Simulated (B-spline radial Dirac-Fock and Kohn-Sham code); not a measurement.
Atomic Pa, N2 (4p1/2) edge at 1224.0 eV. The calculation used the first Born approximation on oscillator strengths in a Dirac–Hartree–Slater potential with a Latter tail, continuum alone (no white lines or fine structure) (a radial B-spline solver).

What should this plot look like? Energy-differential cross section of an inner-shell edge in electron energy loss, for the beam voltage and collection angle in the key.

The spectrum shows a delayed maximum about 15 eV above the edge: 0.35 b/eV just above threshold, 0.36 b/eV at most and 0.23 b/eV 300 eV higher, for 60 kV, 20 mrad. Integrated over the first 100 eV that is 34.0 b.

Here it is:

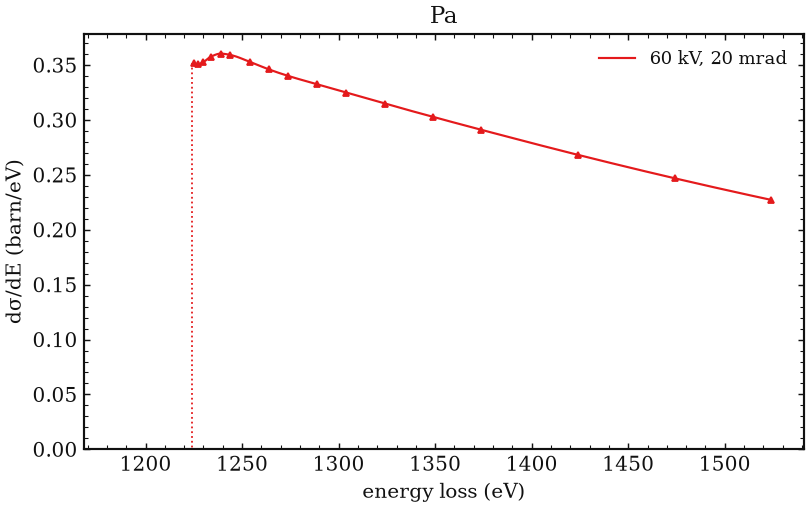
